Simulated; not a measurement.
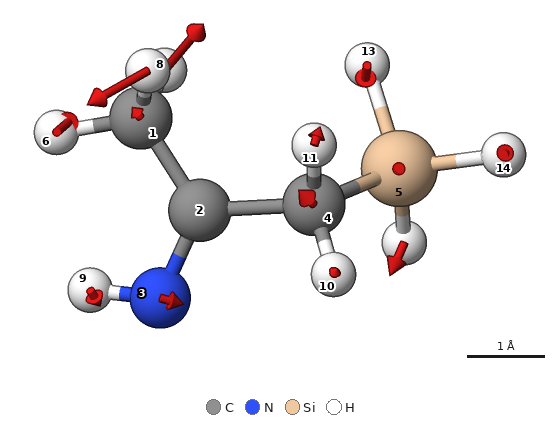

This is a relaxation of C₃H₉NSi (coarse preliminary run). The starting structure is drawn; red arrows show the displacements, magnified 3 times. The two geometries are superimposed by the best rigid fit.

The picture is a ball-and-stick view, seen face on.

The start comes from a force field.

Method: RKS PBE-D4/def2-SVP. Set-up: force threshold 0.03 eV/Å; at most 200 steps.

Q: Atoms of which element are displaced furthest, and by how much?

A: Hydrogen: up to 0.42 Å, against 0.12 Å for carbon.

Q: Describe the change and its energy.

A: An H atom moves most after the best rigid fit: 0.42 Å. By element the largest moves are H 0.42 Å, C 0.12 Å, N 0.12 Å, Si 0.05 Å. Near-neighbour distances that change, for instance: C–Si 1.786 → 1.908 Å, C–C 1.444 → 1.515 Å, H–N 0.971 → 1.036 Å, C–H 1.167 → 1.110 Å. Among the angles between lasting bonds that change: C–C–H 102.8° → 111.8°, Si–C–H 113.9° → 106.8°, C–C–N 121.1° → 125.6°. The energy falls by 0.571 eV in 13 accepted moves (15 points after the start). Largest force component: 4.3 eV/Å at the start, 0.02 eV/Å at the end. The line search rejected the trial steps at points 7, 8 of the run, counted from 0. The forces were under the threshold at step 9 (counted from 0), but the run went on from there.

The run behind this (14 atoms in its input) took 25 s of wall time on 4 threads of Arm Neoverse V1. The command was `dft run in.yaml --threads 4 --pin off --events-out ev --progress --plain --max-ram 10444MiB`. The host was shared with other jobs. The program was a development build.
